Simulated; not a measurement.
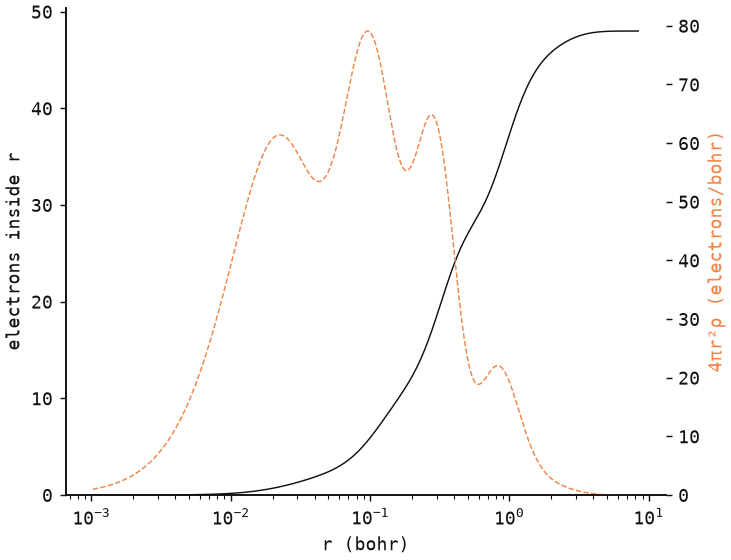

The In⁺ ion; electrons: [Kr] 4d10 5s2. Theory: non-relativistic Kohn-Sham, PBE, spin-polarised, spherical densities, point nucleus (computed with the in-house radial solver).

The plot shows the number of electrons inside radius r (solid) and the radial density 4πr²ρ (dashed).

**Read the plot.**

The count levels off at 48 electrons. Half of them lie within 0.403 bohr, 90 % within 1.45 bohr and 99 % within 3.20 bohr. The radial density has minima at 0.0431, 0.183 and 0.599 bohr, where the count stands at 2.0, 11.3 and 29.0; these part the shells that the density resolves.

The run behind this took 0.16 s (wall time) on one thread (processor not recorded).
